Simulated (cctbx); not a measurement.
# Bonding in the diffraction of ZrN

ZrN (space group Fm3̄m, No. 225); a = 4.585 Å. Static structure factors of the conventional cell, from a density by PBE in GPAW (a 550 eV cutoff and 7 × 7 × 7 k-points), are set against those of free spherical atoms at the same places. The geometry is the one relaxed with PBE.

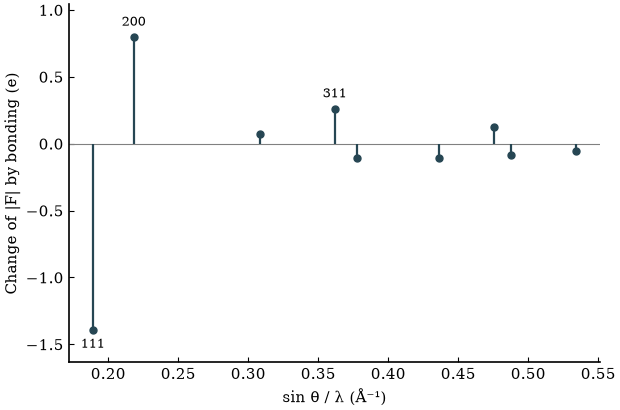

Among the reflections shown the largest change is on 111: |F| goes from 108.58 to 107.19 e, a change of −1.3 %. Past 0.36 Å⁻¹ no reflection shown changes by more than 0.27 e. Bonding rearranges the outer electrons, which are spread out and therefore scatter to small angles alone.

| reflection | d (Å) | free atoms (e) | crystal (e) | change (e) |
| --- | --- | --- | --- | --- |
| 111 | 2.647 | 108.58 | 107.19 | −1.392 |
| 200 | 2.293 | 139.16 | 139.96 | 0.798 |
| 220 | 1.621 | 119.68 | 119.75 | 0.075 |
| 311 | 1.383 | 88.81 | 89.07 | 0.262 |
| 222 | 1.324 | 107.52 | 107.41 | −0.108 |
| 400 | 1.146 | 99.06 | 98.95 | −0.106 |
| 331 | 1.052 | 77.87 | 78.00 | 0.125 |
| 420 | 1.025 | 92.74 | 92.66 | −0.085 |

Unless a measurement is named, the values are calculated.

Wall times in the study that this comes from, which may hold more runs than are used here (ZrN), on shared hosts:

| program | run | level | atoms | k-mesh | cutoff | hardware | wall time |
| --- | --- | --- | --- | --- | --- | --- | --- |
| GPAW | SCF and density | PBE | 2 | 7×7×7 | 550 eV | 4 MPI ranks of Arm Neoverse N1 | 10 s |
| cctbx | structure factors | – | – | – | – | 1 thread of Arm Neoverse N1 | 0.55 s |

Each time is that of one step. Some steps read the files of earlier runs, which need not all be listed here.
